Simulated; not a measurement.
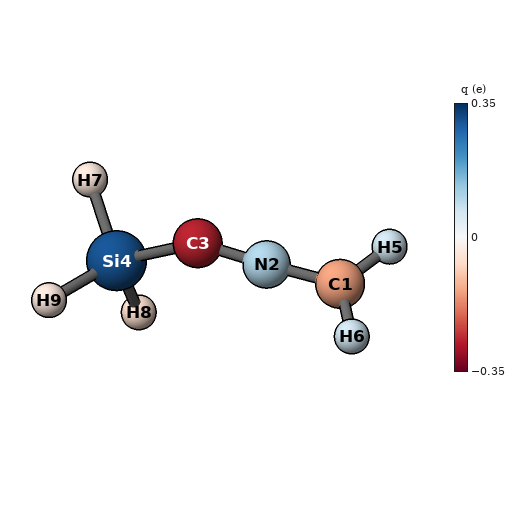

Atoms are coloured by their Mulliken charges. Computed geometry: PBE-D4/def2-SVP optimisation. No frequency run is at hand to confirm it as a minimum. Level of theory: RKS PBE-D4/def2-SVP.

### Which atom carries the highest charge (most positive or least negative)?

Si4 (0.30 e).

### And the lowest?

C3 (−0.27 e).

Give the Mulliken charges atom by atom.

```tsv
atom	value (e)
C1	−0.14
N2	0.11
C3	−0.27
Si4	0.30
H5	0.07
H6	0.07
H7	−0.04
H8	−0.06
H9	−0.04
```

Mulliken values depend strongly on the basis set and can even reverse the polarity of a bond.

Time and hardware: the run behind this (9 atoms in its input) needed 24 s of wall time on 2 threads of Arm Neoverse V1. The host was shared, and the program was a development build.
